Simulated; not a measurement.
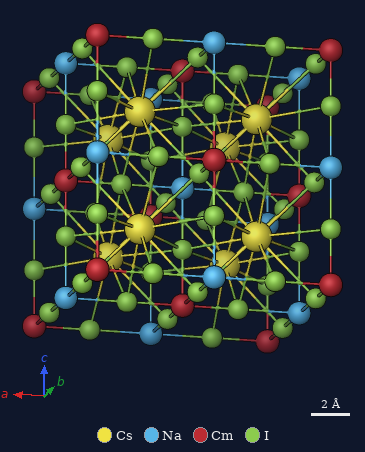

Starting structure of a crystal of Cs$_{2}$NaCmI$_{6}$ (built on the elpasolite type) (coarse preliminary run). Style: ball-and-stick. Shown: the conventional cell (4 times the calculation's cell), from a free direction. Lengths and directions refer to the drawn axes.

Case: volume 54.845 Å^3/atom.

Level of theory: DFT PBE+U, scalar-relativistic, plane waves, PAW.

Input file:
```yaml
crystal:
  lattice:
    - [0.0, 6.496847821, 6.496847821]
    - [6.496847821, 0.0, 6.496847821]
    - [6.496847821, 6.496847821, 0.0]
  atoms:
    - { symbol: Cs, position: [0.25, 0.25, 0.25] }
    - { symbol: Cs, position: [0.75, 0.75, 0.75] }
    - { symbol: Na, position: [0.5, 0.5, 0.5] }
    - { symbol: Cm, position: [0.0, 0.0, 0.0], spin: 7.58 }
    - { symbol: I, position: [0.7619987949, 0.2380012051, 0.2380012051] }
    - { symbol: I, position: [0.2380012051, 0.7619987949, 0.7619987949] }
    - { symbol: I, position: [0.2380012051, 0.7619987949, 0.2380012051] }
    - { symbol: I, position: [0.7619987949, 0.2380012051, 0.7619987949] }
    - { symbol: I, position: [0.2380012051, 0.2380012051, 0.7619987949] }
    - { symbol: I, position: [0.7619987949, 0.7619987949, 0.2380012051] }
basis:
  ecutwfc: 420
  ecutrho_ratio: 4
kpoints:
  mp_grid: { grid: [4, 4, 4] }
hamiltonian:
  xc: pbe
  hubbard:
    sites:
      - { species: Cm, l: f, u_eff: 4.0, starting_ns: start.occupation_matrices }
    ns_hold: { iters: 6 }
scf:
  occupations: { method: gaussian, width: 0.05 }
  lower_state_search: "off"
output:
  forces: true
  stress: true
  eigenvalues: true
  populations: true
magnetization:
  spin_polarized: true
relax:
  f_tol: 0.04
  max_steps: 40
```

**Predict the outcome.**

The largest moves, 0.038 Å, are those of I5, I6, I7, I8, I9 and I10. I5 goes along +a. Cs and Na and Cm stay in place. The lattice vectors keep their values. Among the contacts that change: Cm4–I10 3.093 → 3.130 Å, Na3–I10 3.404 → 3.367 Å. The space group stays Fm-3m (No. 225). The energy falls by 24.6 meV per cell of the calculation in 2 geometry steps. Largest force component: 0.22 eV/Å at the start, 0.0022 eV/Å at the end. The run may lie on a higher electronic state than the lowest, so the end point isn't shown to be the ground-state structure.

Final geometry:

```xyz
10
Lattice="0.0000 6.4968 6.4968 6.4968 0.0000 6.4968 6.4968 6.4968 0.0000" Properties=species:S:1:pos:R:3 pbc="T T T"
Cs    3.2484    3.2484    3.2484
Cs    9.7453    9.7453    9.7453
Na    6.4968    6.4968    6.4968
Cm    6.4968   12.9937    6.4968
I     3.1302    6.4968    6.4968
I     9.8634    6.4968    6.4968
I     6.4968    3.1302    6.4968
I     6.4968    9.8634    6.4968
I     6.4968    6.4968    3.1302
I     6.4968    6.4968    9.8634
```

Time and hardware: the PBE+U relaxation behind this (10 atoms in its input) took 73 s on 4 threads (processor not recorded). The program was a development build.
